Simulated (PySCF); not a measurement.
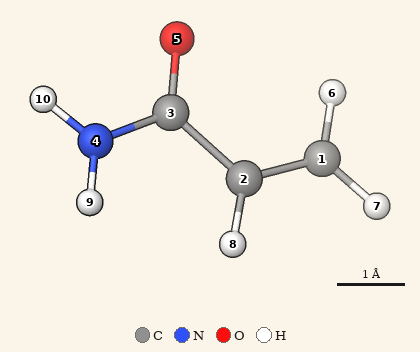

Figure 1. The input geometry (ball-and-stick view, seen at a tilt; atoms are numbered from 1 in the order of the input).

**NMR shielding calculation, with input and output: C$_{3}$H$_{5}$NO**

C$_{3}$H$_{5}$NO (acrylamide), computed with GIAO PBE0/pcSseg-1 NMR shielding, non-relativistic, gas phase (PySCF 2.14.0).

The geometry comes from this level: PBE0-D3(BJ)/ma-def2-SVP. Figures and captions count atoms from 1; the log counts them from 0 in places.

**The input**
```
{"job": {"kind": "nmr", "xc": "PBE0", "basis": "pcSseg-1", "pop": false}, "charge": 0, "multiplicity": 1}
C     -1.767659    -0.198855     0.373644
C     -0.567650    -0.403904    -0.172236
C      0.599807     0.446725     0.208408
N      1.758026     0.146780    -0.443075
O      0.530665     1.339352     1.032406
H     -1.898402     0.601814     1.107961
H     -2.631738    -0.811765     0.106672
H     -0.414745    -1.199110    -0.910003
H      1.822817    -0.597055    -1.122019
H      2.584982     0.686874    -0.225035
```

The first line tells a small driver script what to run in PySCF; the rest is the geometry in Å.

Run on 1 CPU thread, shared host.

Launch command:
```bash
OMP_NUM_THREADS=1 python <driver script> task.json out
```

**Log**
```
coarse grid: 8512 points
cycle   1  E = -246.8094092392  dE =  7.419e-01  |g| = 8.330e-01  |ddm| = 2.793e+00
cycle   2  E = -246.2818162256  dE =  5.276e-01  |g| = 1.810e+00  |ddm| = 2.743e+00
cycle   3  E = -246.9423945075  dE = -6.606e-01  |g| = 1.973e-01  |ddm| = 2.172e+00
cycle   4  E = -246.9498978745  dE = -7.503e-03  |g| = 8.008e-02  |ddm| = 1.792e-01
cycle   5  E = -246.9510988976  dE = -1.201e-03  |g| = 2.054e-02  |ddm| = 5.178e-02
cycle   6  E = -246.9511954609  dE = -9.656e-05  |g| = 4.758e-03  |ddm| = 1.728e-02
cycle   7  E = -246.9512001757  dE = -4.715e-06  |g| = 1.540e-03  |ddm| = 4.207e-03
final grid: 82688 points
cycle   8  E = -246.9886428853  dE = -4.894e-06  |g| = 1.269e-02  |ddm| = 2.360e-02
cycle   9  E = -246.9885563549  dE =  8.653e-05  |g| = 2.486e-02  |ddm| = 2.778e-02
cycle  10  E = -246.9886737464  dE = -1.174e-04  |g| = 2.007e-03  |ddm| = 1.992e-02
cycle  11  E = -246.9886746269  dE = -8.805e-07  |g| = 3.440e-04  |ddm| = 1.657e-03
cycle  12  E = -246.9886746519  dE = -2.502e-08  |g| = 1.555e-04  |ddm| = 3.706e-04
cycle  13  E = -246.9886746581  dE = -6.139e-09  |g| = 2.095e-05  |ddm| = 1.397e-04
cycle  14  E = -246.9886746581  dE = -9.334e-11  |g| = 7.947e-06  |ddm| = 2.546e-05
```

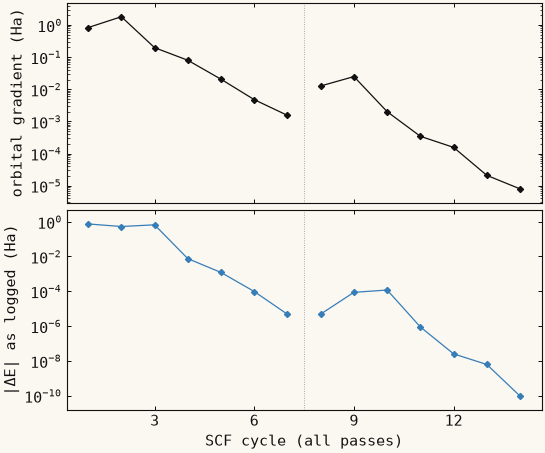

Figure 2. Convergence of the self-consistent field: orbital gradient and size of the energy change against the SCF cycle. The dotted line marks the change from a coarse to the final integration grid. The first 7 cycles use a coarse grid, the final grid takes over at cycle 8, and the field converges after 14 cycles in all.

```
converged SCF energy = -246.9886746581

GIAO shielding tensors (ppm)
atom      isotropic    diamagn.    paramagn.     s11        s22        s33       span
  0 C       44.958     253.468    -208.510    -80.898     43.030    172.742    253.640
  1 C       49.245     258.527    -209.282    -66.902     71.290    143.348    210.251
  2 C       20.581     244.517    -223.936    -72.745     38.207     96.281    169.025
  3 N      150.407     323.313    -172.906     63.033    148.885    239.302    176.270
  4 O      -53.835     401.711    -455.546   -325.408   -192.700    356.602    682.009
  5 H       24.366      29.893      -5.528     21.286     23.660     28.152      6.866
  6 H       25.274      28.737      -3.463     22.430     25.142     28.249      5.819
  7 H       25.418      32.463      -7.045     23.094     24.050     29.109      6.015
  8 H       26.745      32.457      -5.713     22.295     25.470     32.469     10.174
  9 H       26.931      30.314      -3.382     23.085     23.344     34.365     11.280
```

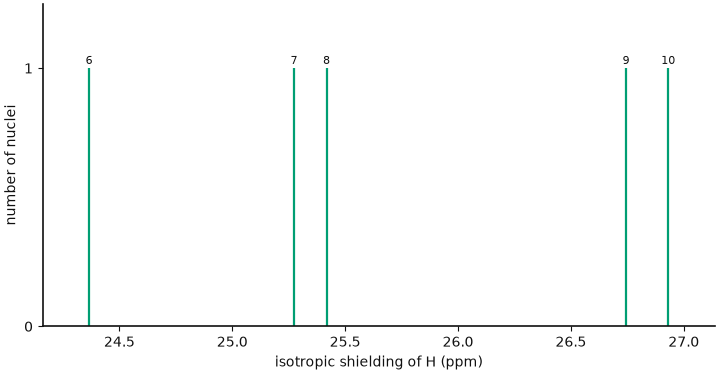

Figure 3. Isotropic shieldings of the hydrogen nuclei in this fixed geometry, labelled by atom number; shielding grows to the right, so chemical shift grows to the left. The least shielded is H6 (24.4 ppm), the most shielded H10 (26.9 ppm).

**Key numbers**

- outcome: converged
- total energy: −246.988675 hartree
- HOMO: −7.44 eV
- LUMO: −1.05 eV
- dipole moment: 3.66 D
- isotropic shielding, C: 20.6 to 49.2 ppm
- isotropic shielding, N: 150.4 ppm
- isotropic shielding, O: −53.8 ppm
- isotropic shielding, H: 24.4 to 26.9 ppm
- wall time: 5.5 s
- peak memory: 0.55 GiB

Hardware: one thread of AMD EPYC 7R43. The machine was shared with other jobs.
